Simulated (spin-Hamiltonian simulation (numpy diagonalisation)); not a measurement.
# Angular dependence of the EPR lines of Gd³⁺

Each point is a computed resonance of Gd³⁺ at 9.5 GHz for one direction of the field in the zx plane; larger points absorb more strongly. Spin S = 7/2; g = 1.9908; D = 124 MHz; E = 18.3 MHz. Nuclei are left out.

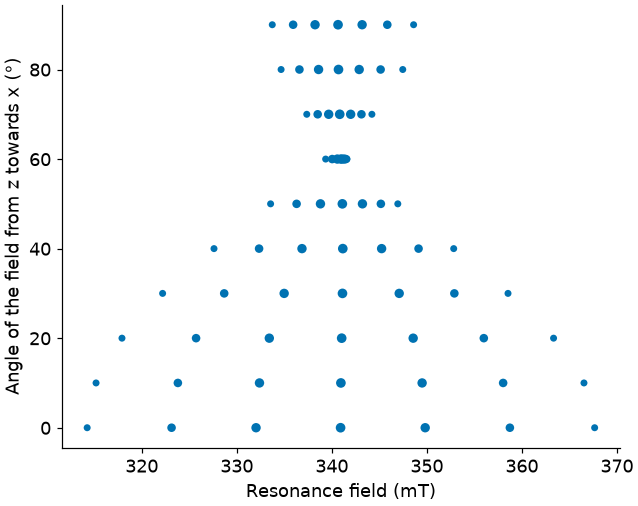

A spin of 7/2 has seven allowed transitions in a strong field. With the field along z the lines run from 314.3 to 367.7 mT.
